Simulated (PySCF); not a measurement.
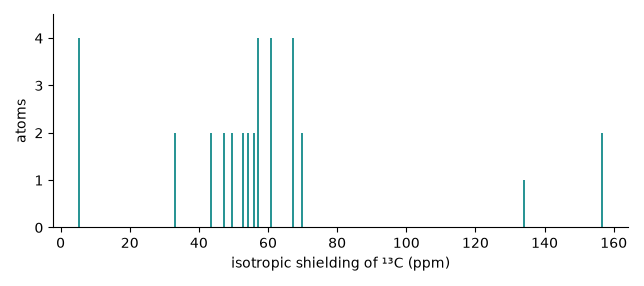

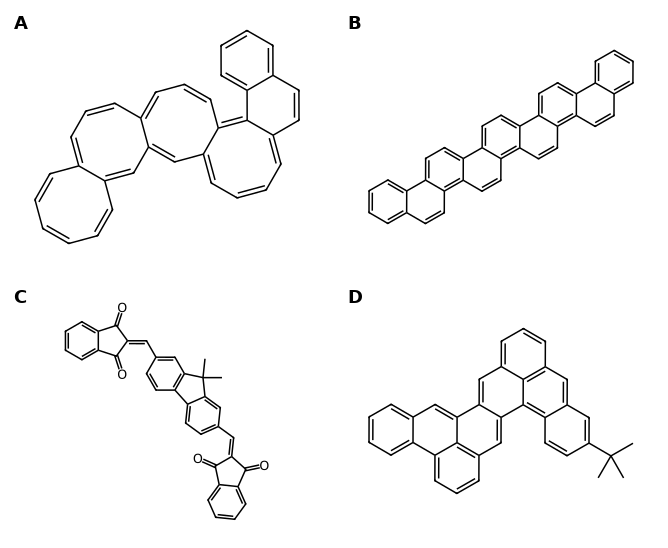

The sticks are computed shieldings of one of the molecules, for one fixed geometry (GFN2-xTB) with near-equal lines merged to their mean. Low shielding means a high chemical shift. Method: GIAO KT3/pcSseg-1 NMR shielding, non-relativistic, gas phase (PySCF 2.14.0).

Question: Match the spectrum to a structure.

Answer: C, `CC1(C)c2cc(C=C3C(=O)c4ccccc4C3=O)ccc2-c2ccc(C=C3C(=O)c4ccccc4C3=O)cc21`. Its 35 C atoms give lines at 5.4 (4 atoms), 33.1 (2 atoms), 43.4 (2 atoms), 47.3 (2 atoms), 49.6 (2 atoms), 52.7 (2 atoms), 54.3 (2 atoms), 56.0 (2 atoms), 57.0 (4 atoms), 60.8 (4 atoms), 67.3 (4 atoms), 69.7 (2 atoms), 134.1, 156.5 (2 atoms) ppm.

Timing: 4 timed runs behind this (KT3/pcSseg-1 NMR shielding; inputs of 58 to 62 atoms) took 50 s to 4 min of wall time each, on 2 to 4 threads of various Arm Neoverse and Intel Xeon processors. The hosts were shared with other jobs.
